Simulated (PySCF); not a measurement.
**C$_{7}$H$_{13}$NSi: density, localisation and related maps**

```csv
atom,x (Å),y (Å),z (Å)
C,3.6159,0.5960,0.5625
N,2.9056,0.1833,-0.6107
C,1.6691,-0.0234,-0.6267
C,0.6675,0.1022,0.4989
C,-0.6516,-0.5114,0.1258
C,-0.6870,-2.0137,0.1231
C,-1.6948,0.2263,-0.2050
C,-3.1146,0.0046,-0.6592
Si,-2.5880,1.8218,-0.4823
H,4.2934,1.3974,0.2658
H,2.9882,0.9405,1.3912
H,4.2263,-0.2437,0.9007
H,1.2573,-0.3208,-1.5865
H,1.0693,-0.3837,1.3934
H,0.5314,1.1659,0.7181
H,-0.5331,-2.3959,1.1329
H,0.1086,-2.4101,-0.5075
H,-1.6446,-2.3734,-0.2435
H,-3.7837,-0.4517,0.0606
H,-3.2341,-0.4453,-1.6378
H,-3.0776,2.5602,0.6706
H,-2.3338,2.5943,-1.6861
```

Geometry: GFN2-xTB.

Method: PBE0/pcSseg-1, SCF density, gas phase, non-relativistic (PySCF).

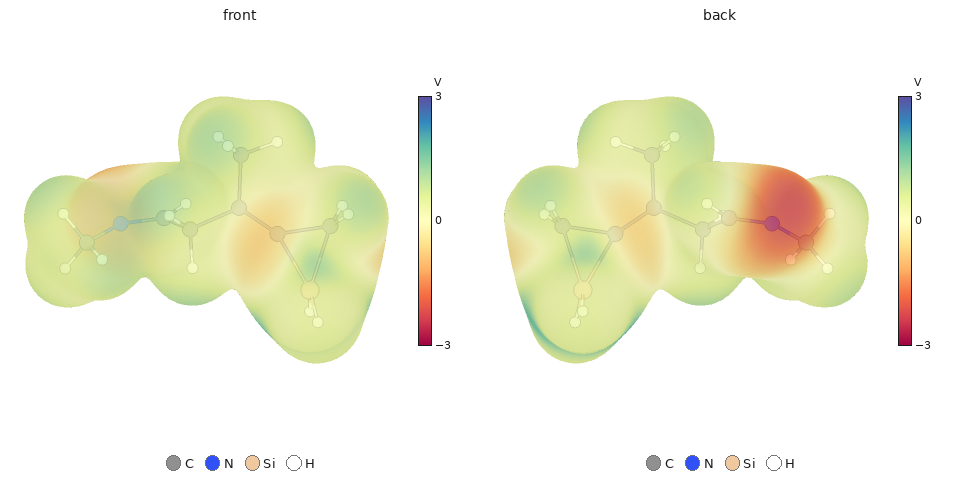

Figure 1. The electrostatic potential painted on the density surface at 0.004 e/bohr³, seen from the front and from behind; the colour scale runs from red (negative) to blue (positive).

Q: Describe the electrostatic potential map.

A: The most negative region (about −2.3 V) lies over N2, the most positive (about +1.8 V) over Si9. N2 is a likely acceptor of a hydrogen bond.

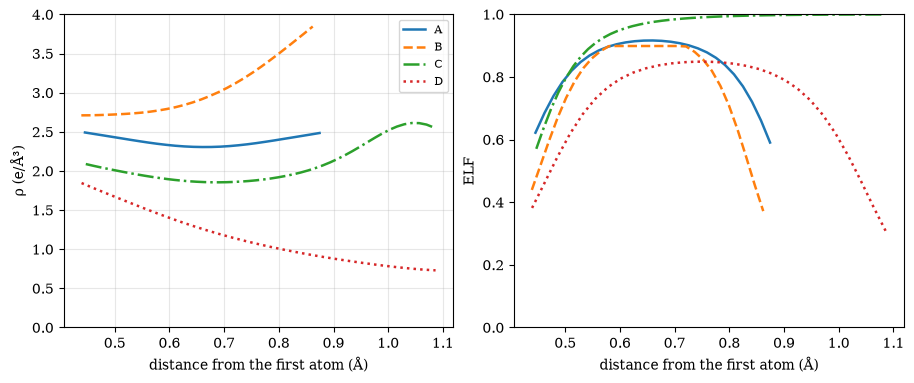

Figure 2. Electron density and electron localisation function along straight lines between neighbouring atoms. The curves leave out the atomic cores.

Q: Which curve belongs to which contact (C–C, C–H, C–N and C–Si)? The first atom named is at distance zero.

A: Curve A: C–C (1.32 Å): ρ is about 2.3 e/Å³ halfway; the ELF peaks at about 0.90 between the atoms (a short, multiple covalent bond). Curve B: C–N (1.25 Å): the density is about 2.8 e/Å³ at the midpoint; the ELF peaks at about 0.90 between the atoms: a multiple bond. Curve C: C–H (1.08 Å): ρ at the midpoint is about 2 e/Å³; the ELF climbs to about 1 towards the hydrogen, as it does in any bond to H (a covalent bond by its length). Curve D: C–Si (1.85 Å): ρ at the midpoint is about 0.85 e/Å³; the ELF peaks at about 0.85 between the atoms (a shared electron pair).

Cost: the PBE0/pcSseg-1 NMR shielding run behind this (22 atoms in its input) needed 1.7 min (wall time) on one thread of Arm Neoverse N1, with a peak memory of 1.1 GiB. The host was shared, so the time is rough.
